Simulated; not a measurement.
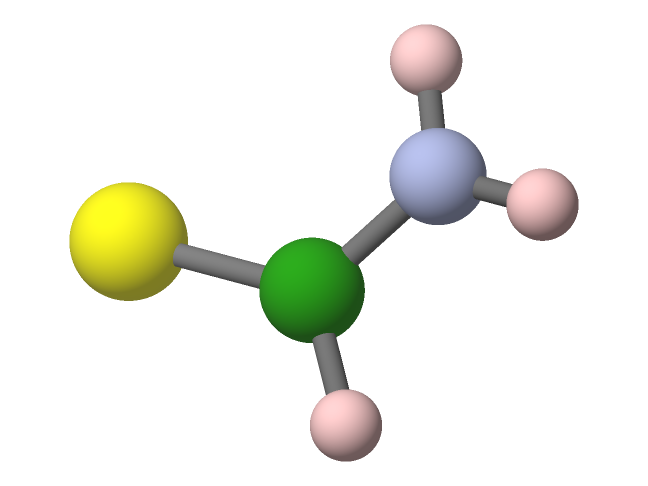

The picture shows a molecular structure as a ball-and-stick model. Every bond is drawn as one stick, whatever its order. Colours: nitrogen light blue, boron green, sulfur yellow, hydrogen pink.

The species has charge −1 and is a spin singlet. The computed structure is the end point of a PBE0-D4/def2-TZVPD optimisation. No frequency run is at hand to confirm it as a minimum.

Identify the structure.

It has 6 atoms: 1 boron, 3 hydrogen, 1 nitrogen and 1 sulfur (BH3NS(-)). SMILES: `NB[S-]`. It has no ring. Among its groups: B–H bond. The point group is Cs. All atoms lie on one plane. Coordination: 1 N trigonal planar; 1 B trigonal planar.

The PBE0-D4/def2-TZVPD relaxation behind this (6 atoms in its input) needed 16 s on 2 threads of Arm Neoverse V2. The host was shared, and the program was a development build.
